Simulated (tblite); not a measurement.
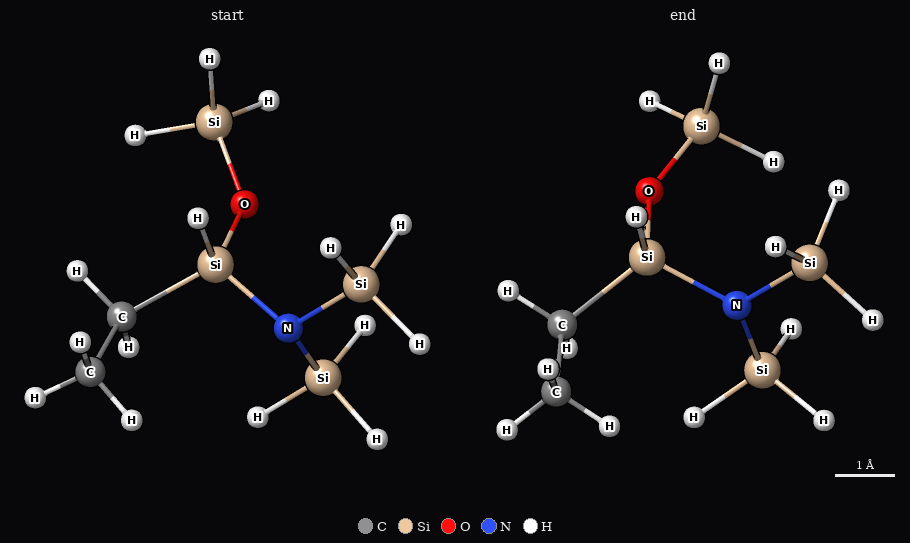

The structure of C$_{2}$H$_{15}$NOSi$_{4}$ before (left) and after (right) a relaxation, at one scale.

A ball-and-stick model, seen at a tilt.

Theory: GFN2-xTB geometry optimisation, gas phase in tblite. 

### Describe what moved and what it gained.

An H atom moves most after the best rigid fit: 1.48 Å. Largest moves by element: H 1.48 Å, O 0.89 Å, Si 0.56 Å, N 0.47 Å, C 0.39 Å. Some distances before and after: N–Si 1.681 → 1.744 Å, O–Si 1.663 → 1.620 Å, H–Si 1.491 → 1.463 Å, C–H 1.105 → 1.088 Å. Bond angles that change, for instance: Si–N–Si 110.9° → 119.8°, Si–O–Si 138.2° → 146.3°, C–Si–H 105.5° → 111.9°. Among other motions, groups turn about O–Si by about 135°, O–Si by about 130°. The energy falls by 14.4 kcal/mol in 203 geometry steps.

Run time: the GFN2-xTB geometry optimisation behind this (23 atoms in its input) took 2.6 s of wall time on one thread of Arm Neoverse V1, with a peak memory of 0.18 GiB. The host was shared with other jobs, which can slow a run.
